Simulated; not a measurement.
# BiF2: from a guess to a relaxed structure, part 2 of 3

The task: take a trial cell of BiF2 to zero force and stress.

DFT PBE+D3(BJ), scalar-relativistic, plane waves, PAW. Earlier steps stand in the parts before.

## (3) Coarse relaxation

input.yaml reads:

```yaml
crystal:
  lattice:
    - [3.20237411, 0.0, 0.0]
    - [-1.60118706, 2.77333734, 0.0]
    - [0.0, 0.0, 5.0002058]
  atoms:
    - { symbol: Bi, position: [0.0, 0.0, 0.5] }
    - { symbol: F, position: [0.33333333, 0.66666667, 0.76379906] }
    - { symbol: F, position: [0.66666667, 0.33333333, 0.23620094] }
basis:
  ecutwfc: 420
kpoints:
  mp_grid: { grid: [6, 6, 4] }
hamiltonian:
  xc: pbe
  dispersion: d3bj
scf:
  occupations: { method: gaussian, width: 0.1 }
  lower_state_search: "off"
output:
  forces: true
  stress: true
  eigenvalues: true
relax:
  adjacent_minimum: "off"
  f_tol: 0.04
  max_steps: 70
  cell: { stress_tol: 0.4 }
```

Launch:

```console
> dft run input.yaml --threads 1 --pin off --max-ram 2048MiB --backend cpu --events-out ev --progress --plain --runs-dir out
```

Standard output:

```text
Warning: RAYON_NUM_THREADS=1 ignored (pool sized by the plan → 1); use --threads N
Engine: dft, x86_64-unknown-linux-gnu
Pseudopotentials: kind: paw
Pseudopotential: Bi, paw, valence charge 15, recommended cutoff 420 eV (normal), Bi.paw
Pseudopotential: F, paw, valence charge 7, recommended cutoff 420 eV (normal), F.paw
Functional definition: PBE
  parameter kappa = 0.804
  parameter beta = 0.06672455060314922
  exchange = pbe_x(kappa = kappa, mu = beta*pi^2/3)
  correlation = pbe_c(beta = beta)
Crystal: 3 atoms, lattice volume = 44.408 Å³
Basis set: ecut = 420 eV, 881 PW (Γ), exchange–correlation on 48×48×72 points (8 copies of the dense FFT grid, shifted against one another)
Bands: 19, of which v1, the nominal top of the filled ones, is band 15 counted from 1 (14 counted from 0)
Symmetry: 12 space group operations
Space group: P-3m1 (ITA 164), of the structure as read, at distance tolerance 3.5e-5 Å
k-points: 24 of 144
Non-local potential: Bi, projectors of the file, l = 0: 2, l = 1: 2, l = 2: 2, l = 3: 2
Non-local potential: F, projectors of the file, l = 0: 2, l = 1: 2, l = 2: 1
PAW form: soft (Blöchl's): semilocal exchange-correlation on the pseudo side does not see the compensation charge
PAW one-centre angular grid: Bi, 590 points (default); XC on 64 Gauss nodes
PAW one-centre angular grid: F, 110 points (default); XC on 64 Gauss nodes
Initial density: superposition of atomic densities (neutral atoms: chi_scale 0, normalization atom), corrected by the library's trained network
Initial wavefunctions: pseudopotential atomic-orbital guess
Functional: x = pbe(κ = 0.804, μ = 0.2195149727645171), c = pbe(β = 0.06672455060314922)
SCF iter   1: F=—  HF=-14011.537037 eV  |F-HF|=—  |Δ(HF+E_count)|=         —  Δρ=1.10e-2  dr2=5.21e-2  ethr=1.77e-3  ⟨swp⟩=6.1  Hψ=2311  notcnv=0
preconditioner: auto → LDOS  [insulator: Δε(μ)=0.127 eV  Ē_g=20.970 eV  σ=0.100 eV  W_gap=0.60  n_scr=10 (ndim 8)  ℏωp=30.0 eV  f_vac=0.133  D(μ)=1.01/eV (n_scr^D=2)  ε∞_Penn≈3.0  β→1.0]
SCF iter   2: F=—  HF=-14011.523561 eV  |F-HF|=—  |Δ(HF+E_count)|=   1.35e-2  Δρ=5.24e-3  dr2=5.16e-3  ethr=1.80e-4  ⟨swp⟩=2.1  Hψ=906  notcnv=0  defer=7
SCF iter   3: F=—  HF=-14011.522805 eV  |F-HF|=—  |Δ(HF+E_count)|=   7.57e-4  Δρ=1.83e-3  dr2=1.12e-3  ethr=1.78e-5  ⟨swp⟩=2.0  Hψ=861  notcnv=0  defer=7
SCF iter   4: F=—  HF=-14011.522590 eV  |F-HF|=—  |Δ(HF+E_count)|=   2.15e-4  Δρ=5.57e-4  dr2=1.24e-4  ethr=3.86e-6  ⟨swp⟩=2.0  Hψ=545  notcnv=0  defer=7
SCF iter   5: F=—  HF=-14011.522562 eV  |F-HF|=—  |Δ(HF+E_count)|=   2.76e-5  Δρ=8.51e-5  dr2=3.54e-6  ethr=4.28e-7  ⟨swp⟩=2.6  Hψ=706  notcnv=0  defer=7
SCF iter   6: F=—  HF=-14011.522622 eV  |F-HF|=—  |Δ(HF+E_count)|=   5.94e-5  Δρ=9.93e-6  dr2=1.04e-7  ethr=1.22e-8  ⟨swp⟩=2.2  Hψ=625  notcnv=0  defer=7
SCF iter   7: F=-14011.522622 eV  HF=-14011.522622 eV  |F-HF|=1.29e-9  |Δ(HF+E_count)|=   5.48e-8  Δρ=4.69e-6  dr2=5.52e-9  ethr=3.45e-10  ⟨swp⟩=7.4  Hψ=2286  notcnv=0
SCF 1 converged in 7 iterations: F = -14011.522622 eV  dr2 = 5.52e-9
relax step   1: F+E_penalty+E_count = -14011.52262176 eV  Δ(F+E_penalty+E_count) = +0.000e0 eV  max|allowed force component| = 3.878e0 eV/Å  Δτ_max = 0.0000 Å  P = +37.690 GPa  Ω = 44.408 Å³  (7 SCF iters, dr2 threshold 1.00e-7 eV, accepted)
Crystal: 3 atoms, lattice volume = 50.578 Å³
Basis set: ecut = 420 eV, 977 PW (Γ), exchange–correlation on 48×48×72 points (8 copies of the dense FFT grid, shifted against one another)
Initial density: handed on by an earlier stage of this run
Initial wavefunctions: those handed on with the density
iter 1 solved again at ethr=5.44e-4 eV; its pass at ethr=3.10e-3 eV (dr2=1.58e-1 eV) is discarded
SCF iter   1: F=—  HF=-14012.913675 eV  |F-HF|=—  |Δ(HF+E_count)|=         —  Δρ=2.20e-2  dr2=1.56e-1  ethr=5.44e-4  ⟨swp⟩=1.0  Hψ=3198  notcnv=0
preconditioner: auto → LDOS  [insulator: Δε(μ)=0.144 eV  Ē_g=19.679 eV  σ=0.100 eV  W_gap=0.66  n_scr=22 (ndim 8)  ℏωp=28.1 eV  f_vac=0.123  D(μ)=0.65/eV (n_scr^D=2)  ε∞_Penn≈3.0  β→1.0]
SCF iter   2: F=—  HF=-14012.859636 eV  |F-HF|=—  |Δ(HF+E_count)|=   5.40e-2  Δρ=1.21e-2  dr2=3.59e-2  ethr=5.39e-4  ⟨swp⟩=2.5  Hψ=932  notcnv=0
SCF iter   3: F=—  HF=-14012.848083 eV  |F-HF|=—  |Δ(HF+E_count)|=   1.16e-2  Δρ=2.72e-3  dr2=2.14e-3  ethr=1.24e-4  ⟨swp⟩=2.0  Hψ=946  notcnv=0
SCF iter   4: F=—  HF=-14012.847569 eV  |F-HF|=—  |Δ(HF+E_count)|=   5.13e-4  Δρ=4.47e-4  dr2=8.39e-5  ethr=7.38e-6  ⟨swp⟩=2.5  Hψ=787  notcnv=0
SCF iter   5: F=—  HF=-14012.847572 eV  |F-HF|=—  |Δ(HF+E_count)|=   2.59e-6  Δρ=1.49e-4  dr2=6.01e-6  ethr=2.89e-7  ⟨swp⟩=2.0  Hψ=791  notcnv=0
SCF iter   6: F=-14012.847574 eV  HF=-14012.847574 eV  |F-HF|=2.59e-7  |Δ(HF+E_count)|=   2.20e-6  Δρ=2.49e-5  dr2=2.22e-7  ethr=1.03e-9  ⟨swp⟩=5.1  Hψ=2704  notcnv=0
SCF 2 converged in 6 iterations: F = -14012.847574 eV  dr2 = 2.22e-7
relax step   2: F+E_penalty+E_count = -14012.84757419 eV  Δ(F+E_penalty+E_count) = -1.325e0 eV  max|allowed force component| = 6.342e-2 eV/Å  Δτ_max = 0.1884 Å  P = +1.299 GPa  Ω = 50.578 Å³  energy of the carried Pulay correction = -2.003e-2 eV  (6 SCF iters, dr2 threshold 3.00e-7 eV, accepted)
Crystal: 3 atoms, lattice volume = 51.782 Å³
Basis set: ecut = 420 eV, 1037 PW (Γ), exchange–correlation on 48×48×72 points (8 copies of the dense FFT grid, shifted against one another)
iter 1 solved again at ethr=4.19e-5 eV; its pass at ethr=3.10e-3 eV (dr2=1.22e-2 eV) is discarded
SCF iter   1: F=—  HF=-14012.847719 eV  |F-HF|=—  |Δ(HF+E_count)|=         —  Δρ=4.19e-3  dr2=1.23e-2  ethr=4.19e-5  ⟨swp⟩=1.7  Hψ=3040  notcnv=0
preconditioner: auto → LDOS  [insulator: Δε(μ)=0.161 eV  Ē_g=19.662 eV  σ=0.100 eV  W_gap=0.71  n_scr=22 (ndim 8)  ℏωp=27.8 eV  f_vac=0.120  D(μ)=0.56/eV (n_scr^D=2)  ε∞_Penn≈3.0  β→1.0]
SCF iter   2: F=—  HF=-14012.845250 eV  |F-HF|=—  |Δ(HF+E_count)|=   2.47e-3  Δρ=3.48e-3  dr2=4.60e-3  ethr=4.19e-5  ⟨swp⟩=2.0  Hψ=723  notcnv=0
SCF iter   3: F=—  HF=-14012.843963 eV  |F-HF|=—  |Δ(HF+E_count)|=   1.29e-3  Δρ=7.31e-4  dr2=1.90e-4  ethr=1.59e-5  ⟨swp⟩=2.0  Hψ=649  notcnv=0
SCF iter   4: F=—  HF=-14012.843936 eV  |F-HF|=—  |Δ(HF+E_count)|=   2.68e-5  Δρ=9.96e-5  dr2=4.75e-6  ethr=6.57e-7  ⟨swp⟩=2.1  Hψ=660  notcnv=0
SCF iter   5: F=-14012.843938 eV  HF=-14012.843938 eV  |F-HF|=2.05e-7  |Δ(HF+E_count)|=   2.17e-6  Δρ=2.01e-5  dr2=1.34e-7  ethr=1.03e-9  ⟨swp⟩=4.8  Hψ=2488  notcnv=0
SCF 3 converged in 5 iterations: F = -14012.843938 eV  dr2 = 1.34e-7
relax step   3: F+E_penalty+E_count = -14012.84393840 eV  Δ(F+E_penalty+E_count) = +3.636e-3 eV  max|allowed force component| = 1.657e-1 eV/Å  Δτ_max = 0.0226 Å  P = +0.060 GPa  Ω = 51.782 Å³  energy of the carried Pulay correction = -2.364e-2 eV  (5 SCF iters, dr2 threshold 3.00e-7 eV, rejected (line search))
Crystal: 3 atoms, lattice volume = 51.069 Å³
Basis set: ecut = 420 eV, 1001 PW (Γ), exchange–correlation on 48×48×72 points (8 copies of the dense FFT grid, shifted against one another)
iter 1 solved again at ethr=2.71e-5 eV; its pass at ethr=3.10e-3 eV (dr2=7.87e-3 eV) is discarded
SCF iter   1: F=—  HF=-14012.853235 eV  |F-HF|=—  |Δ(HF+E_count)|=         —  Δρ=4.13e-3  dr2=7.78e-3  ethr=2.71e-5  ⟨swp⟩=1.1  Hψ=2826  notcnv=0
preconditioner: auto → LDOS  [insulator: Δε(μ)=0.157 eV  Ē_g=19.690 eV  σ=0.100 eV  W_gap=0.70  n_scr=22 (ndim 8)  ℏωp=28.0 eV  f_vac=0.108  D(μ)=0.57/eV (n_scr^D=2)  ε∞_Penn≈3.0  β→1.0]
SCF iter   2: F=—  HF=-14012.851809 eV  |F-HF|=—  |Δ(HF+E_count)|=   1.43e-3  Δρ=3.17e-3  dr2=3.53e-3  ethr=2.68e-5  ⟨swp⟩=2.0  Hψ=704  notcnv=0
SCF iter   3: F=—  HF=-14012.850739 eV  |F-HF|=—  |Δ(HF+E_count)|=   1.07e-3  Δρ=4.61e-4  dr2=6.44e-5  ethr=1.22e-5  ⟨swp⟩=2.0  Hψ=606  notcnv=0
SCF iter   4: F=—  HF=-14012.850724 eV  |F-HF|=—  |Δ(HF+E_count)|=   1.52e-5  Δρ=7.86e-5  dr2=2.02e-6  ethr=2.22e-7  ⟨swp⟩=2.0  Hψ=691  notcnv=0
SCF iter   5: F=—  HF=-14012.850707 eV  |F-HF|=—  |Δ(HF+E_count)|=   1.74e-5  Δρ=1.13e-5  dr2=5.67e-8  ethr=6.96e-9  ⟨swp⟩=2.0  Hψ=644  notcnv=0
SCF iter   6: F=-14012.850707 eV  HF=-14012.850707 eV  |F-HF|=3.91e-10  |Δ(HF+E_count)|=   6.67e-8  Δρ=1.47e-6  dr2=6.25e-10  ethr=6.62e-12  ⟨swp⟩=4.2  Hψ=2394  notcnv=0
SCF 4 converged in 6 iterations: F = -14012.850707 eV  dr2 = 6.25e-10
relax step   4: F+E_penalty+E_count = -14012.85070691 eV  Δ(F+E_penalty+E_count) = -3.133e-3 eV  max|allowed force component| = 4.852e-3 eV/Å  Δτ_max = 0.0038 Å  P = +0.127 GPa  Ω = 51.069 Å³  energy of the carried Pulay correction = -2.151e-2 eV  (6 SCF iters, accepted)
Initial wavefunctions: pseudopotential atomic-orbital guess (no wavefunctions were taken with the density)
iter 1 solved again at ethr=1.59e-6 eV; its pass at ethr=3.10e-3 eV (dr2=4.61e-4 eV) is discarded
SCF iter   1: F=—  HF=-14012.897581 eV  |F-HF|=—  |Δ(HF+E_count)|=         —  Δρ=2.46e-3  dr2=4.70e-4  ethr=1.59e-6  ⟨swp⟩=2.3  Hψ=3534  notcnv=0
preconditioner: auto → LDOS  [insulator: Δε(μ)=0.156 eV  Ē_g=19.699 eV  σ=0.100 eV  W_gap=0.70  n_scr=22 (ndim 8)  ℏωp=28.0 eV  f_vac=0.108  D(μ)=0.58/eV (n_scr^D=2)  ε∞_Penn≈3.0  β→1.0]
SCF iter   2: F=—  HF=-14012.903873 eV  |F-HF|=—  |Δ(HF+E_count)|=   6.29e-3  Δρ=1.41e-3  dr2=5.44e-4  ethr=1.59e-6  ⟨swp⟩=2.0  Hψ=787  notcnv=0
SCF iter   3: F=—  HF=-14012.903700 eV  |F-HF|=—  |Δ(HF+E_count)|=   1.73e-4  Δρ=2.17e-4  dr2=7.54e-6  ethr=1.59e-6  ⟨swp⟩=2.0  Hψ=680  notcnv=0
SCF iter   4: F=—  HF=-14012.903733 eV  |F-HF|=—  |Δ(HF+E_count)|=   3.39e-5  Δρ=1.68e-5  dr2=6.51e-8  ethr=2.60e-8  ⟨swp⟩=2.0  Hψ=658  notcnv=0
SCF iter   5: F=—  HF=-14012.903727 eV  |F-HF|=—  |Δ(HF+E_count)|=   6.39e-6  Δρ=3.58e-6  dr2=2.80e-9  ethr=2.24e-10  ⟨swp⟩=2.0  Hψ=713  notcnv=0
SCF iter   6: F=-14012.903727 eV  HF=-14012.903727 eV  |F-HF|=1.40e-10  |Δ(HF+E_count)|=   5.12e-9  Δρ=6.31e-7  dr2=1.43e-10  ethr=6.62e-12  ⟨swp⟩=5.1  Hψ=1823  notcnv=0
SCF 5 converged in 6 iterations: F = -14012.903727 eV  dr2 = 1.43e-10
relax step   5: F+E_penalty+E_count = -14012.90372707 eV  Δ(F+E_penalty+E_count) = -5.302e-2 eV  max|allowed force component| = 4.550e-3 eV/Å  Δτ_max = 0.0000 Å  P = +1.857 GPa  Ω = 51.069 Å³  stress off target by 2.17e0 GPa  SCF on the basis re-selected at this cell (its energy is not comparable with the rows above)  (6 SCF iters)
basis re-selected at this cell: Δ(F+E_penalty+E_count) = -5.302e-2 eV, ΔP = +1.730 GPa vs the last step (what re-selecting the basis moved, of the pressure what is left beyond the Pulay correction that the steps carried, after the strain that the cell walked since its last selection, with what the two solves' SCF thresholds leave and, on support functions, any second-order correction that the steps lacked; it is no measure of the basis error at this ecutwfc). This SCF's stress stands 2.17e0 GPa from its target on what of the cell is left free (relax.cell.stress_tol is 4.00e-1 GPa) and its largest allowed force component is 4.55e-3 eV/Å (relax.f_tol is 4.00e-2 eV/Å): not within both, so this SCF does not close the relaxation
Crystal: 3 atoms, lattice volume = 52.455 Å³
iter 1 solved again at ethr=4.50e-5 eV; its pass at ethr=3.10e-3 eV (dr2=1.30e-2 eV) is discarded
SCF iter   1: F=—  HF=-14012.913391 eV  |F-HF|=—  |Δ(HF+E_count)|=         —  Δρ=4.16e-3  dr2=1.30e-2  ethr=4.50e-5  ⟨swp⟩=1.0  Hψ=2768  notcnv=0
preconditioner: auto → LDOS  [insulator: Δε(μ)=0.148 eV  Ē_g=19.589 eV  σ=0.100 eV  W_gap=0.67  n_scr=22 (ndim 8)  ℏωp=27.6 eV  f_vac=0.127  D(μ)=0.61/eV (n_scr^D=2)  ε∞_Penn≈3.0  β→1.0]
SCF iter   2: F=—  HF=-14012.910369 eV  |F-HF|=—  |Δ(HF+E_count)|=   3.02e-3  Δρ=3.26e-3  dr2=4.24e-3  ethr=4.47e-5  ⟨swp⟩=2.0  Hψ=719  notcnv=0
SCF iter   3: F=—  HF=-14012.909170 eV  |F-HF|=—  |Δ(HF+E_count)|=   1.20e-3  Δρ=7.03e-4  dr2=1.74e-4  ethr=1.46e-5  ⟨swp⟩=2.0  Hψ=653  notcnv=0
SCF iter   4: F=—  HF=-14012.909132 eV  |F-HF|=—  |Δ(HF+E_count)|=   3.78e-5  Δρ=1.11e-4  dr2=5.59e-6  ethr=6.01e-7  ⟨swp⟩=2.1  Hψ=651  notcnv=0
SCF iter   5: F=-14012.909133 eV  HF=-14012.909133 eV  |F-HF|=1.75e-7  |Δ(HF+E_count)|=   1.09e-6  Δρ=1.96e-5  dr2=1.27e-7  ethr=1.03e-9  ⟨swp⟩=5.0  Hψ=2650  notcnv=0
SCF 6 converged in 5 iterations: F = -14012.909133 eV  dr2 = 1.27e-7
relax step   6: F+E_penalty+E_count = -14012.90913334 eV  Δ(F+E_penalty+E_count) = -5.406e-3 eV  max|allowed force component| = 3.749e-2 eV/Å  Δτ_max = 0.0221 Å  P = +0.638 GPa  Ω = 52.455 Å³  energy of the carried Pulay correction = -4.616e-3 eV  (5 SCF iters, dr2 threshold 3.00e-7 eV, accepted)
Crystal: 3 atoms, lattice volume = 53.385 Å³
Basis set: ecut = 420 eV, 1073 PW (Γ), exchange–correlation on 48×48×72 points (8 copies of the dense FFT grid, shifted against one another)
iter 1 solved again at ethr=2.20e-5 eV; its pass at ethr=3.10e-3 eV (dr2=6.37e-3 eV) is discarded
SCF iter   1: F=—  HF=-14012.910900 eV  |F-HF|=—  |Δ(HF+E_count)|=         —  Δρ=2.98e-3  dr2=6.37e-3  ethr=2.20e-5  ⟨swp⟩=1.0  Hψ=2761  notcnv=0
preconditioner: auto → LDOS  [insulator: Δε(μ)=0.151 eV  Ē_g=19.515 eV  σ=0.100 eV  W_gap=0.69  n_scr=22 (ndim 8)  ℏωp=27.4 eV  f_vac=0.132  D(μ)=0.60/eV (n_scr^D=2)  ε∞_Penn≈3.0  β→1.0]
SCF iter   2: F=—  HF=-14012.909507 eV  |F-HF|=—  |Δ(HF+E_count)|=   1.39e-3  Δρ=2.48e-3  dr2=2.36e-3  ethr=2.20e-5  ⟨swp⟩=2.0  Hψ=626  notcnv=0
SCF iter   3: F=—  HF=-14012.908861 eV  |F-HF|=—  |Δ(HF+E_count)|=   6.46e-4  Δρ=4.99e-4  dr2=9.07e-5  ethr=8.15e-6  ⟨swp⟩=2.0  Hψ=614  notcnv=0
SCF iter   4: F=—  HF=-14012.908822 eV  |F-HF|=—  |Δ(HF+E_count)|=   3.98e-5  Δρ=6.95e-5  dr2=2.51e-6  ethr=3.13e-7  ⟨swp⟩=2.0  Hψ=639  notcnv=0
SCF iter   5: F=-14012.908823 eV  HF=-14012.908823 eV  |F-HF|=8.83e-8  |Δ(HF+E_count)|=   9.91e-7  Δρ=1.27e-5  dr2=5.28e-8  ethr=1.03e-9  ⟨swp⟩=7.1  Hψ=2519  notcnv=0
SCF 7 converged in 5 iterations: F = -14012.908823 eV  dr2 = 5.28e-8
relax step   7: F+E_penalty+E_count = -14012.90882263 eV  Δ(F+E_penalty+E_count) = +3.107e-4 eV  max|allowed force component| = 9.031e-3 eV/Å  Δτ_max = 0.0161 Å  P = +0.056 GPa  Ω = 53.385 Å³  energy of the carried Pulay correction = -8.362e-3 eV  (5 SCF iters, dr2 threshold 3.00e-7 eV, accepted)
iter 1 solved again at ethr=1.03e-7 eV; its pass at ethr=3.10e-3 eV (dr2=2.99e-5 eV) is discarded
SCF iter   1: F=—  HF=-14012.917096 eV  |F-HF|=—  |Δ(HF+E_count)|=         —  Δρ=5.45e-4  dr2=2.08e-5  ethr=1.03e-7  ⟨swp⟩=3.2  Hψ=3923  notcnv=0
preconditioner: auto → LDOS  [insulator: Δε(μ)=0.151 eV  Ē_g=19.513 eV  σ=0.100 eV  W_gap=0.69  n_scr=22 (ndim 8)  ℏωp=27.4 eV  f_vac=0.131  D(μ)=0.60/eV (n_scr^D=2)  ε∞_Penn≈3.0  β→1.0]
SCF iter   2: F=—  HF=-14012.917770 eV  |F-HF|=—  |Δ(HF+E_count)|=   6.74e-4  Δρ=2.87e-4  dr2=2.35e-5  ethr=7.16e-8  ⟨swp⟩=2.0  Hψ=772  notcnv=0
SCF iter   3: F=—  HF=-14012.917761 eV  |F-HF|=—  |Δ(HF+E_count)|=   9.76e-6  Δρ=5.14e-5  dr2=5.05e-7  ethr=7.16e-8  ⟨swp⟩=2.0  Hψ=681  notcnv=0
SCF iter   4: F=—  HF=-14012.917768 eV  |F-HF|=—  |Δ(HF+E_count)|=   7.75e-6  Δρ=4.34e-6  dr2=3.48e-9  ethr=1.74e-9  ⟨swp⟩=2.0  Hψ=636  notcnv=0
SCF iter   5: F=-14012.917768 eV  HF=-14012.917768 eV  |F-HF|=5.22e-10  |Δ(HF+E_count)|=   4.15e-8  Δρ=7.60e-7  dr2=1.34e-10  ethr=6.62e-12  ⟨swp⟩=6.2  Hψ=2075  notcnv=0
SCF 8 converged in 5 iterations: F = -14012.917768 eV  dr2 = 1.34e-10
relax step   8: F+E_penalty+E_count = -14012.91776830 eV  Δ(F+E_penalty+E_count) = -8.946e-3 eV  max|allowed force component| = 9.018e-3 eV/Å  Δτ_max = 0.0000 Å  P = +0.139 GPa  Ω = 53.385 Å³  stress off target by 1.91e-1 GPa  SCF on the basis re-selected at this cell (its energy is not comparable with the rows above)  (5 SCF iters)
basis re-selected at this cell: Δ(F+E_penalty+E_count) = -8.946e-3 eV, ΔP = +0.083 GPa vs the last step (what re-selecting the basis moved, of the pressure what is left beyond the Pulay correction that the steps carried, after the strain that the cell walked since its last selection, with what the two solves' SCF thresholds leave and, on support functions, any second-order correction that the steps lacked; it is no measure of the basis error at this ecutwfc). This SCF's stress stands 1.91e-1 GPa from its target on what of the cell is left free (relax.cell.stress_tol is 4.00e-1 GPa) and its largest allowed force component is 9.02e-3 eV/Å (relax.f_tol is 4.00e-2 eV/Å): within both
SCF converged after 5 iterations
Free energy (F): -14012.917768 eV
Harris-Foulkes:  -14012.917768 eV  (|F-HF|=5.22e-10)
Internal energy: -14012.914783 eV  (E = F + TS)
E sigma→0 (E₀):  -14012.916276 eV
Entropy (-TS):   -0.002985 eV (-0.995 meV/atom)
Fermi energy:    7.810633 eV
--- Per-component energies (eV) ---
  E_band       = -187.172439
  E_kinetic    = 712.002034
  E_local      = -2718.720811  (includes V_loc(G=0)·N_el)
  E_nonlocal   = 709.403587
  E_hartree    = 937.969054
  E_xc         = -311.291209
  E_vxc        = -348.965492  (∫ρ·V_xc dr)
  E_paw        = -11062.677690  (= ΣΔE_a)
  E_vpaw       = -416.833608  (= ΣTr[D̂ρ^β])
  E_aug_tail   = 0.003618  (compensation charges beyond the density's cutoff)
  E_ewald      = -2279.094499
  E_disp       = -0.508866  (pairwise vdW)
  E_smearing   = -0.002985  (= −TS)
  E_closure    = -0.000000  (closes the sum)
  Σ components = -14012.917768   (vs F -14012.917768, Δ=0.00e0)
--- Forces (eV/Å), atoms counted from 1 ---
  atom   1  Bi     0.00000000     0.00000000     0.00000000
  atom   2  F      0.00000000    -0.00000000    -0.00901832
  atom   3  F     -0.00000000     0.00000000     0.00901832
  max |Σ_I F_I| component: 9.25e-18 eV/Å
--- Stress (GPa, compression-positive) ---
        0.191137       0.000000       0.000000
        0.000000       0.191137       0.000000
        0.000000       0.000000       0.034160
  P = ⅓ Tr σ = 0.1388 GPa (1.388 kbar)
--- Band table (eV; the first three rows and the last of 24) ---
  k-point 0: bands = ["-16.2635", "-16.1539", "-16.1539", "-16.1096", "-16.1096", "-15.7500", "-15.3620", "-4.5719", "3.1743", "3.3123", "3.3123", "3.3289", "3.3289", "3.6472", "8.4402", "12.6983", "12.6983", "14.6799", "18.0424"]
  k-point 1: bands = ["-16.2629", "-16.1538", "-16.1538", "-16.1096", "-16.1096", "-15.6953", "-15.4208", "-4.5642", "2.7902", "3.2082", "3.2082", "3.4407", "3.4407", "4.2271", "8.0005", "12.6767", "12.6767", "15.5686", "18.1355"]
  k-point 2: bands = ["-16.2624", "-16.1538", "-16.1538", "-16.1097", "-16.1097", "-15.5658", "-15.5545", "-4.5565", "2.5918", "3.1641", "3.1641", "3.4926", "3.4926", "4.6764", "7.5368", "12.6551", "12.6551", "17.3371", "17.7398"]
  k-point 23: bands = ["-16.4284", "-16.4284", "-16.1522", "-16.1019", "-16.1019", "-15.0301", "-15.0301", "-2.9520", "1.4980", "1.4980", "1.9545", "3.4719", "3.4719", "4.5133", "8.0287", "8.0287", "10.9430", "17.4919", "17.4919"]
--- Relaxed structure (6 steps of the walk, 5 accepted, 2 SCFs on fresh bases) ---
  F+E_penalty+E_count = -14012.91776830 eV   max|allowed force component| = 9.018e-3 eV/Å   (the final SCF, on the basis selected at the relaxed cell)
  cell:  # Å, volume = 53.3855 Å³
    - [3.4314135412176205, 3.0932169451428807e-9, 1.404961257437991e-17]
    - [-1.7157067732876148, 2.971691296037772, -7.024806298158085e-18]
    - [2.1937147804636444e-17, -2.3160279707155913e-32, 5.235359074970528]
  atoms:
    - { symbol: Bi, position: [0.0, -1.2442137692254436e-34, 0.49999999999999994] }
    - { symbol: F, position: [0.3333333333333333, 0.6666666666666666, 0.7945991015347763] }
    - { symbol: F, position: [0.6666666666666665, 0.33333333333333326, 0.20540089846522347] }
```

Run time: 12 s. Hardware: 1 thread of Intel Xeon Platinum 8259CL at 2.50GHz (Skylake/Cascade Lake), shared host; peak memory 0.39 GiB.

The steps of the relaxation:

| step | energy from step 1 (eV/cell) | largest force component (eV/Å) | pressure (GPa) | volume (Å³) |
| --- | --- | --- | --- | --- |
| 1 | 0.0000 | 3.8778 | 37.69 | 44.41 |
| 2 | -1.3250 | 0.0634 | 1.30 | 50.58 |
| 3 | -1.3213 | 0.1657 | 0.06 | 51.78 |
| 4 | -1.3281 | 0.0049 | 0.13 | 51.07 |
| 5 | -1.3811 | 0.0046 | 1.86 | 51.07 |
| 6 | -1.3865 | 0.0375 | 0.64 | 52.46 |
| 7 | -1.3862 | 0.0090 | 0.06 | 53.39 |
| 8 | -1.3951 | 0.0090 | 0.14 | 53.39 |

Step 1 is the start. Steps 5, 8 each repeat the geometry before them on a plane-wave basis chosen anew, so the energy can jump there without any move. Step 3 was tried and not accepted.

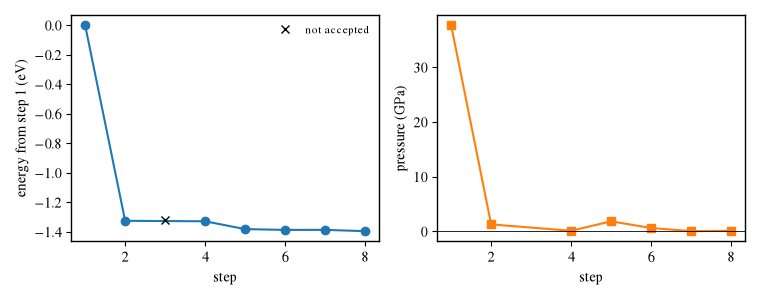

Energy and pressure along the relaxation.

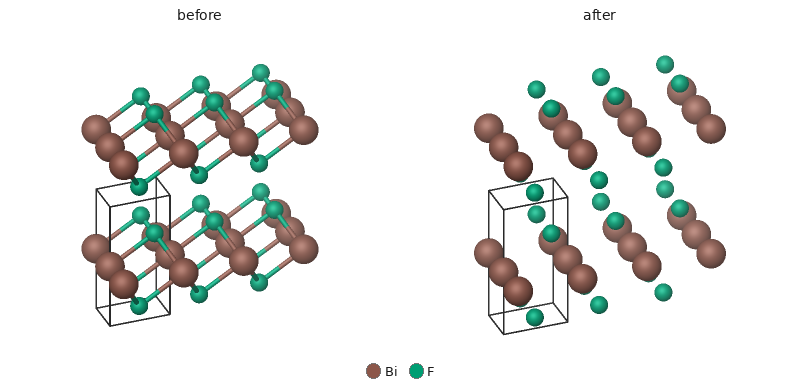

The structure before (left) and after (right) the relaxation, drawn at the same scale.

|  | before | after | change |
| --- | --- | --- | --- |
| a (Å) | 3.202 | 3.431 | +7.2 % |
| b (Å) | 3.202 | 3.431 | +7.2 % |
| c (Å) | 5.000 | 5.235 | +4.7 % |
| volume (Å³/atom) | 14.80 | 17.80 | +20.2 % |
| shortest distance (Å) | 2.271 | 2.511 | +10.5 % |
| space group (0.01 Å) | P-3m1 | P-3m1 | same |

Forces and stress were held to the start's 12 operations: a distortion of lower symmetry was not tested.

(Continued in part 3 of 3.)
